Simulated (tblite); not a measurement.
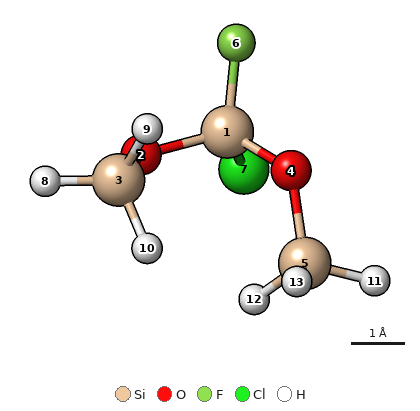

The structure as given in the input (ball-and-stick view, seen at a tilt; atoms are numbered from 1 in the order of the input). Bond lengths as drawn: Cl–Si 2.13 Å, F–Si 1.69 Å, H–Si 1.39 to 1.44 Å and O–Si 1.77 to 1.79 Å.

**Si3H6ClO2F: geometry relaxation (part 1 of 2)**

The run: geometry relaxation of Si3H6ClO2F, SMILES F[Si](Cl)(O[SiH3])O[SiH3]. Method and program: GFN2-xTB geometry optimisation, gas phase (tblite 0.8.0).

**Input**
```
{"job": {"kind": "relax", "xc": "GFN2-xTB", "basis": "xTB"}, "charge": 0, "multiplicity": 1}
Si    -0.915392     1.483566     1.043840
O      0.692058     0.800958     1.339867
Si     1.352321    -0.637040     0.529170
O     -1.991324     0.229303     0.394358
Si    -2.492343    -1.256376     1.258339
F     -0.787558     2.738212    -0.082548
Cl    -1.728652     2.233446     2.861534
H      2.711701    -0.744245     0.805597
H      1.171401    -0.491868    -0.887977
H      0.666936    -1.801384     0.994264
H     -3.909485    -1.223638     1.438696
H     -1.839459    -1.263671     2.513920
H     -2.137465    -2.388369     0.523195
```

The first line tells a small driver script what to run in tblite; the rest is the geometry in Å.

Run on 1 CPU thread, shared host.

Command:
```bash
OMP_NUM_THREADS=1 python <driver script> task.json out
```

**Log**
```
step      E/eV     max force
  0    -705.46551    3.019
  1    -706.12471    2.492
  2    -706.79138    1.395
  3    -706.88389    0.820
  4    -707.00197    1.327
  5    -707.04544    1.051
  6    -707.15753    0.551
  7    -707.18542    0.476
  8    -707.24161    0.386
  9    -707.25379    0.261
 10    -707.26813    0.296
 11    -707.27809    0.347
 12    -707.30202    0.408
 13    -707.32226    0.348
 14    -707.33572    0.172
 15    -707.33950    0.144
 16    -707.34217    0.146
 17    -707.34928    0.275
 18    -707.35966    0.355
 19    -707.37118    0.300
 20    -707.37789    0.216
 21    -707.38250    0.185
 22    -707.38854    0.280
 23    -707.39909    0.396
 24    -707.41318    0.389
 25    -707.42573    0.236
 26    -707.43267    0.122
 27    -707.43540    0.135
 28    -707.43752    0.138
 29    -707.43970    0.121
 30    -707.44162    0.112
 31    -707.44302    0.091
 32    -707.44478    0.082
 33    -707.44567    0.069
 34    -707.44665    0.066
 35    -707.44728    0.078
 36    -707.44804    0.082
 37    -707.44870    0.057
 38    -707.44919    0.054
 39    -707.44950    0.044
 40    -707.44977    0.046
 41    -707.44999    0.043
 42    -707.45013    0.023
 43    -707.45018    0.023
 44    -707.45023    0.023
 45    -707.45029    0.021
 46    -707.45039    0.027
 47    -707.45046    0.023
 48    -707.45050    0.013
 49    -707.45052    0.013
 50    -707.45054    0.016
 51    -707.45059    0.022
 52    -707.45066    0.027
 53    -707.45074    0.022
 54    -707.45079    0.017
 55    -707.45082    0.019
 56    -707.45086    0.019
 57    -707.45091    0.026
 58    -707.45101    0.034
 59    -707.45113    0.037
 60    -707.45122    0.027
 61    -707.45128    0.017
 62    -707.45132    0.018
 63    -707.45136    0.019
 64    -707.45142    0.018
 65    -707.45146    0.013
 66    -707.45147    0.012
 67    -707.45148    0.011
 68    -707.45149    0.011
 69    -707.45151    0.012
 70    -707.45154    0.018
 71    -707.45159    0.017
 72    -707.45162    0.017
 73    -707.45165    0.015
 74    -707.45168    0.014
 75    -707.45172    0.022
 76    -707.45179    0.024
 77    -707.45187    0.027
 78    -707.45194    0.028
 79    -707.45201    0.026
 80    -707.45209    0.031
 81    -707.45219    0.034
 82    -707.45231    0.028
 83    -707.45242    0.028
 84    -707.45251    0.029
 85    -707.45258    0.028
 86    -707.45264    0.020
 87    -707.45267    0.010
 88    -707.45269    0.009
 89    -707.45270    0.012
 90    -707.45272    0.012
 91    -707.45275    0.012
 92    -707.45277    0.012
 93    -707.45279    0.009
 94    -707.45280    0.007
```

**Trajectory as extended XYZ (Å, eV, eV/Å), 33 frames, from step=0 to step=94**
```
13
Properties=species:S:1:pos:R:3:forces:R:3 step=0 energy=-705.46551
Si   -0.9154    1.4836    1.0438    0.4200  -1.5910  -0.3430
O     0.6921    0.8010    1.3399   -2.4000  -0.5100  -1.7580
Si    1.3523   -0.6370    0.5292   -1.8570   2.0430   0.5510
O    -1.9913    0.2293    0.3944    1.5440   0.5890   2.4430
Si   -2.4923   -1.2564    1.2583    0.3090   2.7990  -0.9010
F    -0.7876    2.7382   -0.0825   -0.1910  -1.9170   1.5320
Cl   -1.7287    2.2334    2.8615    0.8640  -0.6770  -1.7630
H     2.7117   -0.7442    0.8056    1.5770   0.2500   0.6100
H     1.1714   -0.4919   -0.8880   -0.1620   0.1730  -0.5010
H     0.6669   -1.8014    0.9943   -0.4720  -0.4760   0.3690
H    -3.9095   -1.2236    1.4387   -0.6790   0.3010  -0.0530
H    -1.8395   -1.2637    2.5139    0.5080   0.0660   0.9080
H    -2.1375   -2.3884    0.5232    0.5420  -1.0500  -1.0930
13
Properties=species:S:1:pos:R:3:forces:R:3 step=3 energy=-706.88389
Si   -0.9052    1.4127    1.0468   -0.2120  -0.0600   0.6280
O     0.5670    0.7692    1.2413   -0.0050  -0.2810  -0.3310
Si    1.2945   -0.5578    0.5563    0.3510  -0.5240  -0.2560
O    -1.9137    0.2562    0.5243   -0.1520  -0.2560   0.2640
Si   -2.4687   -1.1518    1.2186    0.0240  -0.5820   0.3110
F    -0.7989    2.6225    0.0015   -0.0720  -0.4450   0.0350
Cl   -1.6702    2.1889    2.7492    0.4530  -0.2400  -0.5630
H     2.7495   -0.7157    0.8362   -0.5560   0.5570   0.2310
H     1.1610   -0.4790   -0.9069   -0.0800   0.1450   0.1590
H     0.6454   -1.8091    1.0123   -0.0300   0.3960   0.0690
H    -3.9317   -1.1967    1.4290    0.3110   0.4600  -0.2490
H    -1.8212   -1.2579    2.5446   -0.1010   0.0780  -0.2150
H    -2.1149   -2.4026    0.4791    0.0690   0.7510  -0.0840
13
Properties=species:S:1:pos:R:3:forces:R:3 step=6 energy=-707.15753
Si   -0.9039    1.3380    1.0745   -0.2050   0.2660   0.0690
O     0.5585    0.7053    1.1718    0.2920   0.0570   0.2150
Si    1.3065   -0.5976    0.5202   -0.0940  -0.0800  -0.1280
O    -1.9369    0.2078    0.5964   -0.1090   0.1500  -0.2770
Si   -2.4636   -1.1896    1.2540   -0.1980   0.0270   0.2420
F    -0.8170    2.5268    0.0109   -0.0890  -0.2140  -0.1970
Cl   -1.6085    2.1767    2.7164    0.2050  -0.0100   0.1560
H     2.6977   -0.6077    0.8962    0.2520   0.2980   0.2620
H     1.1448   -0.4534   -0.9072   -0.0060  -0.0420  -0.3830
H     0.6241   -1.7663    1.0372   -0.1440  -0.2560   0.1110
H    -3.9014   -1.1065    1.3852   -0.2590   0.2040  -0.0480
H    -1.8226   -1.2509    2.5463    0.1090  -0.1770   0.4160
H    -2.0849   -2.3036    0.4307    0.2450  -0.2240  -0.4390
13
Properties=species:S:1:pos:R:3:forces:R:3 step=9 energy=-707.25379
Si   -0.9046    1.3017    1.0830   -0.0020   0.1820   0.0860
O     0.5727    0.6819    1.1597   -0.1210   0.0840   0.1460
Si    1.3085   -0.6252    0.4887   -0.0110   0.1400   0.0880
O    -1.9639    0.1946    0.6107    0.0450   0.0610   0.0280
Si   -2.4743   -1.2118    1.2895    0.0580   0.0700  -0.1500
F    -0.8385    2.4552   -0.0163   -0.0870  -0.0770  -0.2140
Cl   -1.5553    2.1761    2.7366    0.2390  -0.1030   0.0070
H     2.6861   -0.5112    0.9577   -0.0740   0.0770   0.0040
H     1.1367   -0.4473   -0.9499    0.0790  -0.1790  -0.0320
H     0.5983   -1.7714    1.0613    0.0880  -0.0920  -0.1100
H    -3.9148   -1.0324    1.3558   -0.0990  -0.0180   0.0440
H    -1.8143   -1.2707    2.5932   -0.1090  -0.2130   0.0410
H    -2.0440   -2.2606    0.3622   -0.0080   0.0670   0.0610
13
Properties=species:S:1:pos:R:3:forces:R:3 step=12 energy=-707.30202
Si   -0.9080    1.3274    1.0880    0.0300  -0.1260  -0.2470
O     0.5616    0.6937    1.1934    0.0220  -0.0930  -0.1010
Si    1.2994   -0.6043    0.4955   -0.0190  -0.0190   0.0140
O    -1.9621    0.2119    0.6154   -0.0010  -0.0100   0.1700
Si   -2.4764   -1.1997    1.2799   -0.1320   0.0070   0.1370
F    -0.8660    2.4177   -0.0778   -0.0500  -0.0480  -0.0440
Cl   -1.4886    2.1623    2.7645    0.0800   0.1200   0.1990
H     2.6734   -0.4623    0.9801   -0.1460   0.0570  -0.0370
H     1.1533   -0.4876   -0.9693    0.0530  -0.0680   0.3030
H     0.6118   -1.7949    1.0424    0.1640   0.1770  -0.1480
H    -3.9370   -1.0152    1.3573    0.2880  -0.0560  -0.0020
H    -1.8389   -1.3280    2.6154   -0.2300  -0.0710  -0.3300
H    -2.0297   -2.2420    0.3475   -0.0590   0.1290   0.0870
13
Properties=species:S:1:pos:R:3:forces:R:3 step=15 energy=-707.33950
Si   -0.9081    1.3317    1.0805   -0.0070  -0.0090   0.0220
O     0.5513    0.6865    1.2011    0.0390   0.0410  -0.1330
Si    1.2948   -0.5939    0.4981    0.0910  -0.0280   0.0390
O    -1.9683    0.2163    0.6489   -0.1110   0.0450   0.0680
Si   -2.4881   -1.1962    1.2858   -0.0720  -0.0300  -0.0210
F    -0.8986    2.3643   -0.1359   -0.0100   0.0300   0.0260
Cl   -1.4072    2.1580    2.7972    0.0720   0.1080  -0.0180
H     2.6401   -0.3953    1.0059    0.1110   0.0140   0.0080
H     1.1711   -0.5261   -0.9572    0.0110   0.0350   0.0440
H     0.6365   -1.7933    1.0152    0.0170  -0.0410   0.0080
H    -3.9276   -0.9912    1.3517   -0.0610  -0.0500   0.0080
H    -1.8841   -1.3865    2.6049   -0.0460  -0.0450   0.0040
H    -2.0191   -2.1954    0.3358   -0.0340  -0.0710  -0.0560
13
Properties=species:S:1:pos:R:3:forces:R:3 step=18 energy=-707.35966
Si   -0.9094    1.3262    1.0797   -0.0050   0.0960   0.1110
O     0.5566    0.6916    1.1563   -0.0580   0.0650   0.0450
Si    1.3211   -0.6005    0.5104    0.0370   0.0430   0.0280
O    -2.0036    0.2294    0.6909   -0.0310   0.0240   0.0610
Si   -2.5131   -1.2062    1.2836    0.1790  -0.0760  -0.2200
F    -0.9142    2.3503   -0.1431   -0.0430   0.0580  -0.0040
Cl   -1.3536    2.1915    2.8010    0.0980   0.0150  -0.1340
H     2.6584   -0.3659    1.0174    0.1410  -0.0230   0.0410
H     1.1815   -0.5280   -0.9321    0.0560  -0.0040  -0.2100
H     0.6543   -1.7981    1.0068    0.0090  -0.1100   0.1000
H    -3.9377   -0.9981    1.3507   -0.3530  -0.0380  -0.0030
H    -1.9189   -1.4199    2.5930    0.0470  -0.0770   0.1710
H    -2.0288   -2.1933    0.3177   -0.0770   0.0280   0.0150
13
Properties=species:S:1:pos:R:3:forces:R:3 step=21 energy=-707.38250
Si   -0.9142    1.3387    1.0831    0.0080   0.0030  -0.0600
O     0.5540    0.7066    1.1119   -0.0210  -0.0880   0.0940
Si    1.3540   -0.5955    0.5307   -0.0130   0.0080  -0.1200
O    -2.0477    0.2579    0.7578    0.0590  -0.0570   0.0850
Si   -2.5410   -1.2161    1.2661   -0.0870  -0.0080   0.1100
F    -0.9490    2.3277   -0.1697   -0.0620   0.0740   0.0290
Cl   -1.2516    2.2366    2.8034    0.0190   0.0730  -0.0260
H     2.6922   -0.3197    1.0401   -0.0550  -0.0750   0.0050
H     1.2102   -0.5460   -0.9195    0.1190  -0.0120  -0.1090
H     0.6896   -1.8188    0.9978    0.1000   0.0830   0.1320
H    -3.9832   -1.0140    1.3501   -0.0060  -0.0800  -0.0740
H    -1.9737   -1.4912    2.5903    0.0020  -0.0080  -0.0440
H    -2.0468   -2.1874    0.2902   -0.0630   0.0870  -0.0220
13
Properties=species:S:1:pos:R:3:forces:R:3 step=24 energy=-707.41318
Si   -0.9182    1.3528    1.0803   -0.0190  -0.1720  -0.0310
O     0.5392    0.6937    1.0855    0.0370  -0.1190  -0.1110
Si    1.3888   -0.5861    0.5180    0.0150  -0.0420  -0.0390
O    -2.0805    0.2706    0.8686    0.0640   0.0070   0.0180
Si   -2.5884   -1.2324    1.2693   -0.2860   0.1340   0.2270
F    -1.0108    2.3196   -0.1887   -0.0330  -0.0330   0.0580
Cl   -1.1216    2.3084    2.7847   -0.0580   0.1410   0.0780
H     2.7155   -0.2858    1.0716   -0.2000  -0.0750  -0.1100
H     1.2812   -0.5685   -0.9487    0.0960   0.0050   0.1640
H     0.7599   -1.8179    1.0345    0.1190   0.1900  -0.0070
H    -4.0520   -1.0525    1.3234    0.3100  -0.0590  -0.0670
H    -2.0318   -1.5773    2.5840   -0.0380   0.0120  -0.0810
H    -2.0885   -2.1458    0.2499   -0.0060   0.0110  -0.0990
13
Properties=species:S:1:pos:R:3:forces:R:3 step=27 energy=-707.43540
Si   -0.9224    1.3422    1.0854   -0.0110   0.0160   0.1100
O     0.5239    0.6684    1.0292   -0.0230   0.0370  -0.0610
Si    1.4261   -0.5859    0.5066   -0.0010   0.0050   0.0260
O    -2.1111    0.2767    0.9838    0.0080   0.0400  -0.0360
Si   -2.6418   -1.2418    1.2810    0.1260   0.0270  -0.0400
F    -1.0678    2.2995   -0.1877   -0.0400  -0.1010   0.0460
Cl   -1.0071    2.3844    2.7582   -0.0670   0.0260  -0.0180
H     2.7217   -0.2556    1.0918   -0.0090  -0.0180  -0.0740
H     1.3490   -0.5804   -0.9520    0.0800  -0.0280   0.0000
H     0.8293   -1.7973    1.0672    0.0040  -0.0560   0.0030
H    -4.0888   -1.0852    1.2918   -0.0270   0.0350  -0.0190
H    -2.0883   -1.6488    2.5690   -0.0110  -0.0390   0.0630
H    -2.1299   -2.0972    0.2080   -0.0280   0.0560   0.0000
13
Properties=species:S:1:pos:R:3:forces:R:3 step=30 energy=-707.44162
Si   -0.9267    1.3382    1.1047    0.0120   0.0580  -0.0260
O     0.5111    0.6612    0.9884    0.0250   0.0330   0.0400
Si    1.4408   -0.5845    0.5078   -0.0390  -0.0380  -0.0260
O    -2.1264    0.2872    1.0389   -0.0410  -0.0270   0.0360
Si   -2.6520   -1.2391    1.2828   -0.0050  -0.0590   0.0240
F    -1.1050    2.2586   -0.1887   -0.0530   0.0260  -0.0260
Cl   -0.9500    2.4204    2.7480   -0.0730   0.0390   0.0560
H     2.7204   -0.2276    1.0961    0.1110   0.0100  -0.0030
H     1.3919   -0.5952   -0.9483    0.0620  -0.0360  -0.0720
H     0.8615   -1.7981    1.0756   -0.0230  -0.0880   0.0250
H    -4.1027   -1.0854    1.2740    0.0280   0.0380   0.0020
H    -2.1235   -1.6958    2.5702   -0.0180   0.0100  -0.0310
H    -2.1467   -2.0608    0.1827    0.0140   0.0360   0.0030
13
Properties=species:S:1:pos:R:3:forces:R:3 step=33 energy=-707.44567
Si   -0.9286    1.3441    1.1104    0.0070  -0.0270  -0.0240
O     0.5098    0.6632    0.9869    0.0150  -0.0300  -0.0090
Si    1.4402   -0.5872    0.5041    0.0160  -0.0150   0.0130
O    -2.1281    0.2888    1.0532    0.0170   0.0000   0.0640
Si   -2.6530   -1.2401    1.2863   -0.0620   0.0290   0.0080
F    -1.1230    2.2544   -0.1882   -0.0290   0.0260  -0.0110
Cl   -0.9534    2.4367    2.7498   -0.0570   0.0000   0.0020
H     2.7289   -0.2297    1.0885   -0.0030  -0.0070  -0.0350
H     1.4182   -0.6054   -0.9585    0.0110  -0.0240   0.0530
H     0.8712   -1.8075    1.0840   -0.0010   0.0260  -0.0380
H    -4.1041   -1.0851    1.2680    0.0320   0.0360   0.0160
H    -2.1323   -1.7072    2.5704    0.0020   0.0010   0.0000
H    -2.1530   -2.0462    0.1774    0.0520  -0.0160  -0.0400
13
Properties=species:S:1:pos:R:3:forces:R:3 step=36 energy=-707.44804
Si   -0.9269    1.3440    1.1126    0.0090   0.0220  -0.0040
O     0.5120    0.6631    0.9827   -0.0170  -0.0080   0.0120
Si    1.4400   -0.5924    0.5065    0.0290   0.0160   0.0040
O    -2.1261    0.2895    1.0623    0.0180   0.0080   0.0400
Si   -2.6522   -1.2384    1.2866    0.0480  -0.0320  -0.0300
F    -1.1329    2.2546   -0.1848   -0.0020   0.0120   0.0020
Cl   -0.9792    2.4409    2.7517   -0.0120  -0.0340  -0.0420
H     2.7349   -0.2352    1.0744    0.0020  -0.0010   0.0080
H     1.4299   -0.6128   -0.9536   -0.0130  -0.0230  -0.0070
H     0.8688   -1.8123    1.0801   -0.0110   0.0140  -0.0100
H    -4.0965   -1.0741    1.2695   -0.0770   0.0280   0.0080
H    -2.1328   -1.7057    2.5707    0.0060  -0.0160   0.0050
H    -2.1462   -2.0421    0.1737    0.0210   0.0150   0.0140
13
Properties=species:S:1:pos:R:3:forces:R:3 step=39 energy=-707.44950
Si   -0.9271    1.3444    1.1132   -0.0290  -0.0170  -0.0050
O     0.5059    0.6552    0.9702   -0.0010   0.0230  -0.0050
Si    1.4501   -0.5916    0.5064    0.0050   0.0070  -0.0030
O    -2.1289    0.2919    1.1040    0.0070  -0.0200   0.0080
Si   -2.6601   -1.2410    1.2857   -0.0060   0.0130   0.0070
F    -1.1548    2.2437   -0.1889    0.0120  -0.0030   0.0080
Cl   -0.9603    2.4520    2.7431   -0.0010   0.0010  -0.0100
H     2.7387   -0.2214    1.0772    0.0220   0.0040   0.0190
H     1.4492   -0.6268   -0.9527   -0.0150  -0.0080  -0.0240
H     0.8809   -1.8103    1.0806   -0.0120  -0.0130   0.0080
H    -4.1087   -1.0656    1.2646    0.0320   0.0010   0.0020
H    -2.1482   -1.7285    2.5683   -0.0140  -0.0130  -0.0400
H    -2.1439   -2.0232    0.1607    0.0010   0.0240   0.0340
13
Properties=species:S:1:pos:R:3:forces:R:3 step=42 energy=-707.45013
Si   -0.9307    1.3419    1.1153    0.0140  -0.0090   0.0020
O     0.4997    0.6515    0.9551    0.0120   0.0050  -0.0130
Si    1.4593   -0.5894    0.5060   -0.0070   0.0010   0.0020
O    -2.1336    0.2923    1.1403    0.0040   0.0060  -0.0040
Si   -2.6686   -1.2417    1.2864   -0.0160   0.0120   0.0100
F    -1.1722    2.2294   -0.1923    0.0000   0.0020   0.0010
Cl   -0.9336    2.4642    2.7349   -0.0090   0.0070  -0.0020
H     2.7422   -0.2052    1.0850   -0.0090  -0.0070  -0.0010
H     1.4644   -0.6379   -0.9543   -0.0090   0.0030   0.0060
H     0.8930   -1.8097    1.0833    0.0030   0.0060   0.0040
H    -4.1152   -1.0611    1.2586    0.0070   0.0000   0.0010
H    -2.1662   -1.7530    2.5611    0.0000  -0.0230  -0.0050
H    -2.1457   -2.0024    0.1529    0.0100  -0.0040   0.0000
```

Timing: the GFN2-xTB geometry optimisation behind this (13 atoms in its input) took 2.7 s of wall time on one thread of Arm Neoverse V1. The machine was shared, so the time is rough.
